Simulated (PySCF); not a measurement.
**Run report: NaRb (charge +1), single-point calculation**

System: NaRb, charge +1, multiplicity 2.
Method: TPSS/def2-TZVP, UKS, core potentials def2-svp (PySCF 2.14.0).

The geometry is that of the parent species in another charge or spin state. The geometry comes from this level: PBE0-D4/def2-TZVP.

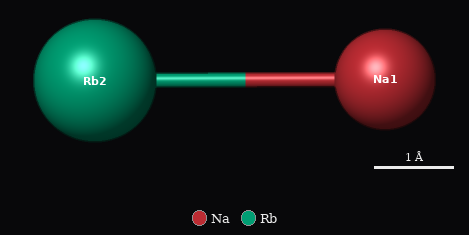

Fig. 1: The structure as given in the input (ball-and-stick view, seen on its broad side; atoms are numbered from 1 in the order of the input). Sticks mark near contacts.

### Key numbers

| quantity | value |
| --- | --- |
| outcome | converged |
| total energy | −186.234448 hartree |
| basis functions | 65 |
| ⟨S²⟩ | 0.750 |
| hardware | 1 thread of Arm Neoverse V1, 24 GiB of memory available, shared host |
| wall time | 14 s |
| peak memory | 0.35 GiB |

### Notes

Further notes kept with the run: dipole of an ion depends on the origin.

### The input (run.py)
```python
from pyscf import gto, dft

mol = gto.M(
    atom='Na 0.000000 0.000000 -0.211020; Rb -0.000000 -0.000000 3.489100',
    ecp={'Rb': 'def2-svp'},
    basis='def2-tzvp',
    max_memory=1860,
    charge=1,
    verbose=3,
    spin=1,
)

mf = dft.UKS(mol)
mf.xc = 'tpss'
mf.conv_tol = 1e-10
mf.grids.level = 5
mf.kernel()
if not mf.converged:
    mf = mf.newton().run(mf.mo_coeff, mf.mo_occ)

energy = mf.e_tot
print('E(%s) = %.9f' % ('TPSS', energy))
```

Command:
```bash
OMP_NUM_THREADS=1 python run.py
```

### Output
```
WARN: HOMO -0.21034996360887 >= LUMO -0.21034996360887

converged SCF energy = -186.234447983903  <S^2> = 0.75002066  2S+1 = 2.0000207
E(TPSS) = -186.234447984
```
